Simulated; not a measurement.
# Simulated scanning tunnelling microscopy of Ag(210)

Constant-current images of Ag(210), simulated with PBE, 16 × 14 k-points in the plane, at a sample bias of −1 V and +1 V. Heights count from the topmost atom.

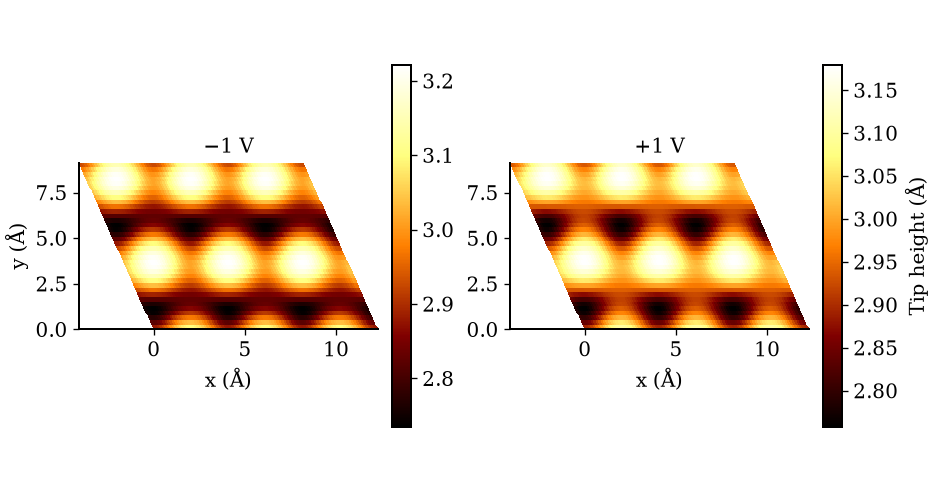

At −1 V, where electrons tunnel out of filled states of the sample, the tip stands highest over an Ag atom of the outermost layer, and its height varies by 0.49 Å. At +1 V, where electrons tunnel into empty states of the sample, the tip stands highest over an Ag atom of the outermost layer, and its height varies by 0.42 Å. Both polarities show the maximum at the same kind of site. The images rest on the density of states at the tip's centre (Tersoff–Hamann), without a real tip's shape or forces.

The run (SCF and DOS, PBE, Ag, 10 atoms, k-mesh 16×14×1, cutoff 420 eV) took 4.2 min on 4 threads of Arm Neoverse V2, shared host.
